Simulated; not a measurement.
Input

```
crystal:
  periodic: [false, false, false]
  atoms:
    - {symbol: N, position_ang: [-0.466386, 1.129803, 0.094811]}
    - {symbol: Al, position_ang: [-0.099936, -0.565625, -0.175130]}
    - {symbol: O, position_ang: [1.383817, -1.285151, 0.176417]}
    - {symbol: Br, position_ang: [-1.697830, -1.880318, -1.044946]}
    - {symbol: H, position_ang: [0.163190, 1.815363, 0.476889]}
    - {symbol: H, position_ang: [-1.357532, 1.545641, -0.120134]}
    - {symbol: H, position_ang: [2.135880, -0.827615, 0.546393]}
basis:
  gaussian: {orbitals: def2-TZVPP}
hamiltonian: {xc: pbe0, dispersion: d4}
output: {orbitals: {seedname: orbitals}}
```

Run with:

```sh
dft run in.yaml --threads 2 --pin off --events-out ev --progress --plain --max-ram 32768MiB --backend cpu
```

Geometry: PBE0-D4/def2-TZVP.

Theory: RKS PBE0-D4/def2-TZVPP.

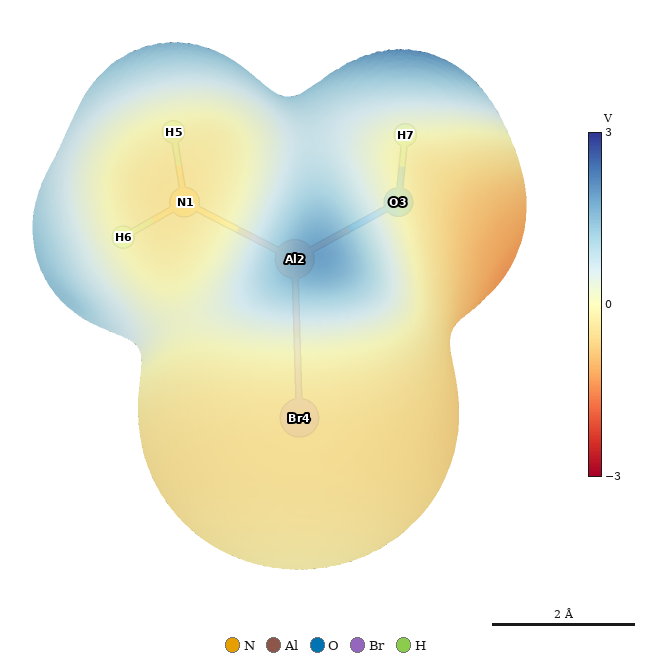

AlBrH3NO (SMILES [NH2][Al]([OH])[Br]). The molecular electrostatic potential painted on the density surface at 0.001 e/bohr³, seen at a tilt; red is negative and blue positive.

Where is the surface potential most negative and most positive?

The most negative region (about −1.3 V) lies over O3, the most positive (about +2.0 V) over H7. O3 is a likely acceptor of a hydrogen bond.

Time and hardware: a run of the PBE0-D4/def2-TZVPP single point behind this (7 atoms in its input) needed 3.3 s of wall time on 2 threads (processor not recorded). The program was a development build.
